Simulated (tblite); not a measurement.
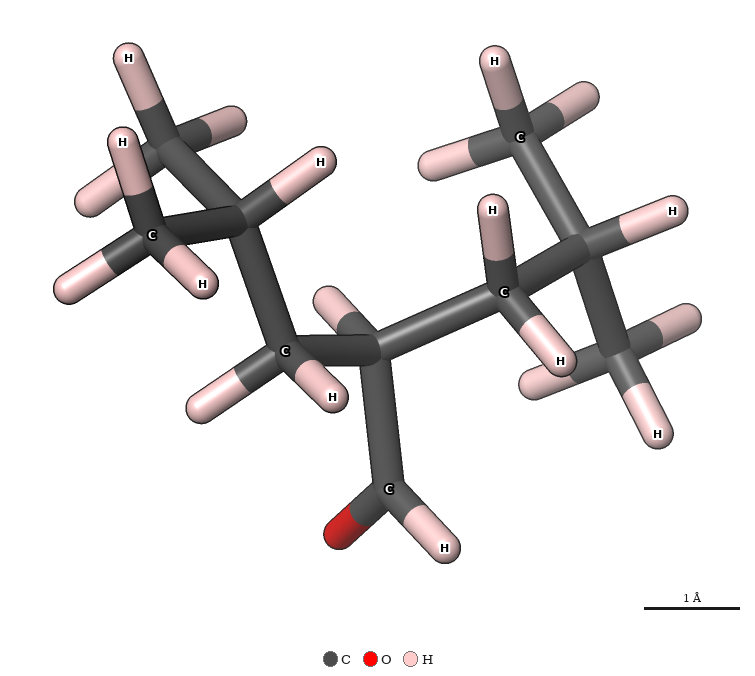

Figure 1. The structure as given in the input (stick view, seen at a tilt).

# Geometry relaxation of C10H20O

System: C10H20O.
Method: GFN2-xTB geometry optimisation, gas phase (tblite 0.8.0).

The input
```
{"job": {"xc": "GFN2-xTB", "basis": "xTB", "kind": "relax"}, "charge": 0, "multiplicity": 1}
C      3.614400     0.675300     0.094000
C      2.151400     0.285900     0.383100
C      2.142000    -1.036900     1.176500
C      1.360200     0.209700    -0.935300
C     -0.130700    -0.176600    -0.788400
C     -0.640600    -0.407000    -2.210100
O     -0.885800    -1.516800    -2.662500
C     -0.953300     0.934600    -0.110500
C     -2.309400     0.497600     0.493400
C     -3.301400    -0.058600    -0.529700
C     -2.146400    -0.479500     1.654000
H      4.175000     0.780900     1.023900
H      4.099400    -0.071600    -0.517100
H      3.650300     1.636500    -0.434900
H      1.728700     1.073300     1.032300
H      2.475600    -1.867400     0.567100
H      1.126700    -1.262000     1.535000
H      2.780400    -0.979700     2.053800
H      1.438600     1.170300    -1.441000
H      1.857400    -0.526400    -1.579500
H     -0.225100    -1.117400    -0.256700
H     -0.732400     0.494400    -2.841100
H     -0.374200     1.388800     0.711000
H     -1.152700     1.735100    -0.831100
H     -2.766300     1.416800     0.909200
H     -3.002000    -1.045400    -0.889600
H     -4.289800    -0.164800    -0.086800
H     -3.394100     0.616700    -1.388400
H     -1.434800    -0.085600     2.392900
H     -1.779500    -1.453600     1.327300
H     -3.093900    -0.637000     2.164000
```

The first line tells a small driver script what to run in tblite; the rest is the geometry in Å.

Machine: 1 CPU thread, shared host.

Launched with:
```bash
OMP_NUM_THREADS=1 python <driver script> task.json out
```

Log
```
step      E/eV     max force
  0    -970.66182    1.811
  1    -970.68864    2.350
  2    -970.71995    0.267
  3    -970.72503    0.163
  4    -970.73192    0.119
  5    -970.73495    0.144
  6    -970.73834    0.150
  7    -970.74087    0.122
  8    -970.74293    0.103
  9    -970.74438    0.079
 10    -970.74578    0.080
 11    -970.74737    0.090
 12    -970.74909    0.094
 13    -970.75050    0.066
 14    -970.75145    0.068
 15    -970.75213    0.072
 16    -970.75278    0.064
 17    -970.75339    0.042
 18    -970.75388    0.038
 19    -970.75388    0.038
 20    -970.75409    0.034
 21    -970.75455    0.065
 22    -970.75469    0.070
 23    -970.75494    0.068
 24    -970.75579    0.046
 25    -970.75605    0.042
 26    -970.75669    0.033
 27    -970.75696    0.028
 28    -970.75723    0.034
 29    -970.75748    0.034
 30    -970.75778    0.029
 31    -970.75803    0.031
 32    -970.75826    0.036
 33    -970.75852    0.039
 34    -970.75885    0.036
 35    -970.75922    0.036
 36    -970.75961    0.033
 37    -970.76003    0.037
 38    -970.76045    0.038
 39    -970.76080    0.033
 40    -970.76105    0.031
 41    -970.76123    0.025
 42    -970.76136    0.020
 43    -970.76145    0.018
 44    -970.76153    0.021
 45    -970.76163    0.021
 46    -970.76177    0.028
 47    -970.76195    0.032
 48    -970.76213    0.026
 49    -970.76229    0.033
 50    -970.76246    0.031
 51    -970.76267    0.035
 52    -970.76289    0.035
 53    -970.76304    0.022
 54    -970.76313    0.022
 55    -970.76320    0.019
 56    -970.76327    0.023
 57    -970.76336    0.019
 58    -970.76343    0.035
 59    -970.76350    0.018
 60    -970.76358    0.017
 61    -970.76364    0.021
 62    -970.76369    0.020
 63    -970.76372    0.015
 64    -970.76374    0.013
 65    -970.76377    0.018
 66    -970.76381    0.023
 67    -970.76385    0.020
 68    -970.76388    0.012
 69    -970.76392    0.011
 70    -970.76397    0.024
 71    -970.76404    0.037
 72    -970.76413    0.040
 73    -970.76424    0.033
 74    -970.76435    0.022
 75    -970.76448    0.034
 76    -970.76460    0.042
 77    -970.76471    0.034
 78    -970.76479    0.022
 79    -970.76486    0.025
 80    -970.76494    0.035
 81    -970.76502    0.035
 82    -970.76510    0.023
 83    -970.76518    0.026
 84    -970.76526    0.032
 85    -970.76536    0.033
 86    -970.76548    0.029
 87    -970.76560    0.021
 88    -970.76571    0.025
 89    -970.76584    0.031
 90    -970.76597    0.032
 91    -970.76610    0.026
 92    -970.76621    0.019
 93    -970.76632    0.023
 94    -970.76645    0.025
 95    -970.76660    0.026
 96    -970.76674    0.023
 97    -970.76687    0.021
 98    -970.76698    0.027
 99    -970.76710    0.025
100    -970.76723    0.026
101    -970.76734    0.022
102    -970.76743    0.021
103    -970.76751    0.023
104    -970.76757    0.016
105    -970.76762    0.015
106    -970.76767    0.016
107    -970.76772    0.021
108    -970.76779    0.025
109    -970.76786    0.024
110    -970.76793    0.018
111    -970.76799    0.015
112    -970.76806    0.016
113    -970.76814    0.024
114    -970.76824    0.028
115    -970.76836    0.024
116    -970.76849    0.023
117    -970.76864    0.024
118    -970.76881    0.041
119    -970.76898    0.044
120    -970.76914    0.032
121    -970.76927    0.023
122    -970.76938    0.039
123    -970.76946    0.029
124    -970.76954    0.026
125    -970.76959    0.014
126    -970.76963    0.013
127    -970.76966    0.016
128    -970.76969    0.011
129    -970.76972    0.011
130    -970.76976    0.015
131    -970.76981    0.020
132    -970.76988    0.022
133    -970.76994    0.016
134    -970.76999    0.014
135    -970.77004    0.015
136    -970.77008    0.016
137    -970.77011    0.010
138    -970.77013    0.008
139    -970.77016    0.011
140    -970.77019    0.018
141    -970.77024    0.022
142    -970.77029    0.017
143    -970.77035    0.016
144    -970.77040    0.015
145    -970.77047    0.019
146    -970.77056    0.023
147    -970.77065    0.024
148    -970.77071    0.019
149    -970.77075    0.010
150    -970.77078    0.010
151    -970.77080    0.012
152    -970.77082    0.014
153    -970.77084    0.009
154    -970.77085    0.007
155    -970.77085    0.005
156    -970.77086    0.006
157    -970.77086    0.006
158    -970.77087    0.005
159    -970.77087    0.004
```

Trajectory as extended XYZ (Å, eV, eV/Å), 3 of the 12 frames kept, from step=0 to step=159
```
31
Properties=species:S:1:pos:R:3:forces:R:3 step=0 energy=-970.66182
C     3.6144    0.6753    0.0940   -0.3810   0.4470   0.0130
C     2.1514    0.2859    0.3831    0.3400  -0.1240   0.4430
C     2.1420   -1.0369    1.1765   -0.6740   0.2220  -0.0120
C     1.3602    0.2097   -0.9353    0.1310  -0.2850   0.2150
C    -0.1307   -0.1766   -0.7884   -0.2570   0.4840  -0.6780
C    -0.6406   -0.4070   -2.2101   -0.0860  -1.7800   0.0150
O    -0.8858   -1.5168   -2.6625    0.3270   1.6950   0.5480
C    -0.9533    0.9346   -0.1105   -0.1380   0.0230   0.2920
C    -2.3094    0.4976    0.4934   -0.1610   0.2060   0.0630
C    -3.3014   -0.0586   -0.5297    0.1170   0.0020  -0.3020
C    -2.1464   -0.4795    1.6540    0.3850  -0.0290   0.3080
H     4.1750    0.7809    1.0239   -0.1060  -0.0300  -0.1000
H     4.0994   -0.0716   -0.5171    0.0660  -0.1660  -0.1260
H     3.6503    1.6365   -0.4349    0.0260  -0.2590   0.1200
H     1.7287    1.0733    1.0323    0.0390  -0.2220  -0.2240
H     2.4756   -1.8674    0.5671    0.0640  -0.0380  -0.1540
H     1.1267   -1.2620    1.5350    0.3280   0.0680  -0.1420
H     2.7804   -0.9797    2.0538    0.0690   0.1340  -0.0560
H     1.4386    1.1703   -1.4410   -0.0860   0.1500  -0.0120
H     1.8574   -0.5264   -1.5795   -0.1260  -0.0100   0.0890
H    -0.2251   -1.1174   -0.2567    0.0590  -0.0830   0.1110
H    -0.7324    0.4944   -2.8411   -0.0010  -0.0030   0.0980
H    -0.3742    1.3888    0.7110   -0.0930  -0.2440  -0.2840
H    -1.1527    1.7351   -0.8311    0.0810  -0.0900  -0.0300
H    -2.7663    1.4168    0.9092    0.1800  -0.1800  -0.1080
H    -3.0020   -1.0454   -0.8896    0.0660   0.1910   0.0110
H    -4.2898   -0.1648   -0.0868    0.0470   0.0380   0.0700
H    -3.3941    0.6167   -1.3884    0.0620  -0.1780   0.1750
H    -1.4348   -0.0856    2.3929   -0.1790  -0.0800  -0.2060
H    -1.7795   -1.4536    1.3273   -0.0700   0.1210  -0.0640
H    -3.0939   -0.6370    2.1640   -0.0270   0.0210  -0.0740
31
Properties=species:S:1:pos:R:3:forces:R:3 step=86 energy=-970.76548
C     3.5814    0.6992    0.0444   -0.0060   0.0010   0.0010
C     2.1553    0.2779    0.3989    0.0100  -0.0040   0.0060
C     2.1776   -1.0526    1.1467    0.0050  -0.0020   0.0050
C     1.3323    0.2002   -0.8938    0.0200   0.0000   0.0070
C    -0.1505   -0.1877   -0.7084    0.0150   0.0010  -0.0040
C    -0.6360   -0.5120   -2.0931   -0.0190  -0.0160  -0.0140
O    -0.6654   -1.6088   -2.5800   -0.0060   0.0090   0.0120
C    -0.9529    0.9421   -0.0611    0.0060   0.0000   0.0080
C    -2.3261    0.5371    0.4948   -0.0050   0.0000  -0.0040
C    -3.2534    0.0097   -0.5958    0.0020  -0.0060  -0.0050
C    -2.2052   -0.4743    1.6338   -0.0030   0.0020  -0.0070
H     4.1824    0.8076    0.9446   -0.0070   0.0040  -0.0120
H     4.0485   -0.0499   -0.5919    0.0020   0.0130   0.0070
H     3.5820    1.6492   -0.4857    0.0120  -0.0030   0.0080
H     1.7300    1.0417    1.0585   -0.0080  -0.0030  -0.0150
H     2.4998   -1.8542    0.4857   -0.0090  -0.0020  -0.0010
H     1.1976   -1.3005    1.5452    0.0020  -0.0050  -0.0040
H     2.8715   -0.9999    1.9826    0.0080   0.0060   0.0020
H     1.3795    1.1674   -1.4010   -0.0090  -0.0020  -0.0020
H     1.8023   -0.5398   -1.5472   -0.0040  -0.0080   0.0010
H    -0.1958   -1.0974   -0.1086   -0.0040   0.0030   0.0010
H    -0.9196    0.3801   -2.6883   -0.0020   0.0060  -0.0020
H    -0.3696    1.3560    0.7625    0.0020   0.0170   0.0100
H    -1.0923    1.7397   -0.7967    0.0070  -0.0030   0.0040
H    -2.7734    1.4500    0.9075   -0.0080   0.0010   0.0010
H    -2.8532   -0.9001   -1.0364   -0.0060  -0.0050  -0.0060
H    -4.2330   -0.2188   -0.1810    0.0070   0.0090  -0.0010
H    -3.3806    0.7485   -1.3842   -0.0050  -0.0050   0.0040
H    -1.4982   -0.1242    2.3834   -0.0030  -0.0180  -0.0030
H    -1.8761   -1.4423    1.2645    0.0030   0.0030   0.0040
H    -3.1709   -0.6143    2.1145    0.0030   0.0070  -0.0020
31
Properties=species:S:1:pos:R:3:forces:R:3 step=159 energy=-970.77087
C     3.5688    0.8143   -0.0113    0.0000  -0.0010  -0.0010
C     2.1969    0.2753    0.3928   -0.0020   0.0000  -0.0010
C     2.3570   -1.0492    1.1345    0.0000   0.0020   0.0010
C     1.3304    0.1258   -0.8640   -0.0010   0.0000  -0.0010
C    -0.1405   -0.2650   -0.6023    0.0010   0.0000  -0.0020
C    -0.6740   -0.6720   -1.9469    0.0010   0.0000  -0.0010
O    -0.7800   -1.8015   -2.3396    0.0010   0.0010   0.0000
C    -0.9270    0.8982    0.0063    0.0020  -0.0020  -0.0010
C    -2.3454    0.5598    0.4897    0.0020   0.0010   0.0000
C    -3.2813    0.2056   -0.6620   -0.0010  -0.0010  -0.0010
C    -2.3457   -0.5528    1.5365    0.0000   0.0000   0.0010
H     4.1946    0.9589    0.8663    0.0000  -0.0010   0.0000
H     4.0693    0.1148   -0.6771    0.0000   0.0000  -0.0030
H     3.4741    1.7689   -0.5241    0.0010   0.0000   0.0000
H     1.7331    1.0016    1.0680    0.0000  -0.0030   0.0020
H     2.7450   -1.8139    0.4650    0.0000   0.0020   0.0030
H     1.4100   -1.3940    1.5408    0.0010  -0.0010   0.0000
H     3.0530   -0.9330    1.9622    0.0010  -0.0010   0.0010
H     1.3434    1.0680   -1.4180    0.0020   0.0000  -0.0020
H     1.7851   -0.6391   -1.4996   -0.0010   0.0000   0.0020
H    -0.1601   -1.1354    0.0547   -0.0010   0.0030   0.0000
H    -0.9107    0.1852   -2.6101    0.0000  -0.0010   0.0010
H    -0.3673    1.2817    0.8613    0.0000   0.0020  -0.0010
H    -0.9898    1.7031   -0.7316   -0.0030   0.0000   0.0030
H    -2.7314    1.4692    0.9674   -0.0010   0.0010  -0.0010
H    -2.9554   -0.7039   -1.1606    0.0010  -0.0020   0.0000
H    -4.2897    0.0417   -0.2885   -0.0020   0.0010   0.0010
H    -3.3160    1.0094   -1.3943   -0.0020   0.0020   0.0000
H    -1.6184   -0.3469    2.3190    0.0020  -0.0010   0.0010
H    -2.1122   -1.5130    1.0835    0.0000   0.0010  -0.0020
H    -3.3280   -0.6319    1.9965   -0.0010  -0.0010   0.0010
```

Results in brief

- outcome: converged
- total energy: −970.7709 eV
- wall time: 0.99 s
- peak memory: 0.23 GiB

Hardware used: one thread of AMD EPYC 9R45. The machine was shared with other jobs.
